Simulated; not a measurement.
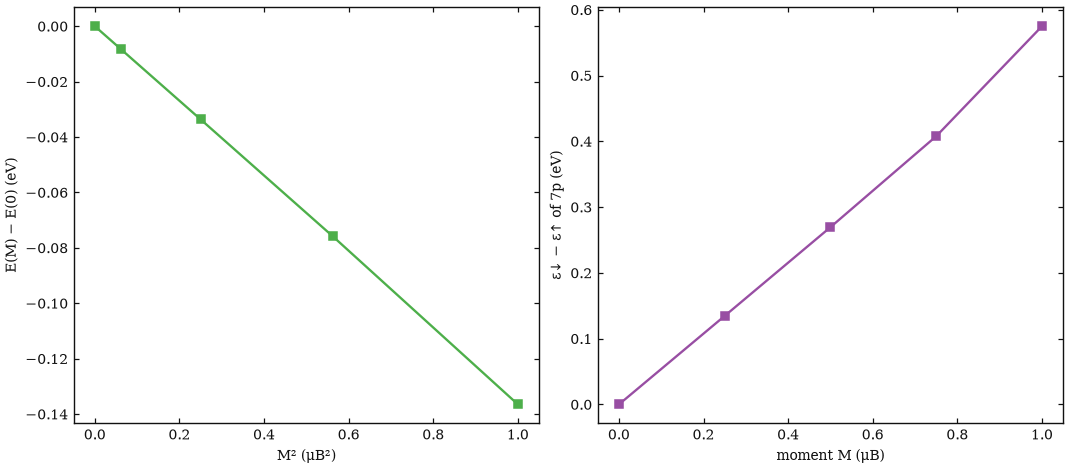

For Lr in [Rn] 5f14 7s2 7p1, the spin moment of the 7p shell is fixed at a series of values. Computed with the in-house radial solver: scalar-relativistic Kohn-Sham, PBE, spin-polarised, spherical densities, finite nucleus. The plot shows the energy and the exchange splitting.

> What is the spin-polarisation energy, and which exchange integral follows?

The energy falls with the moment, to −0.137 eV at M = 1 μB, the largest moment run; with one electron or hole in the shell the exact energy would hardly depend on M, so most of the fall is the functional's fractional-spin error. A fit E = −I M²/4 gives an exchange integral I of about 0.54 eV, and the exchange splitting grows nearly in proportion to M, to 0.575 eV (0.57 eV per μB).

Run times: 5 timed runs behind this took 0.35 to 0.36 s of wall time each (median 0.36 s), on one thread (processor not recorded).
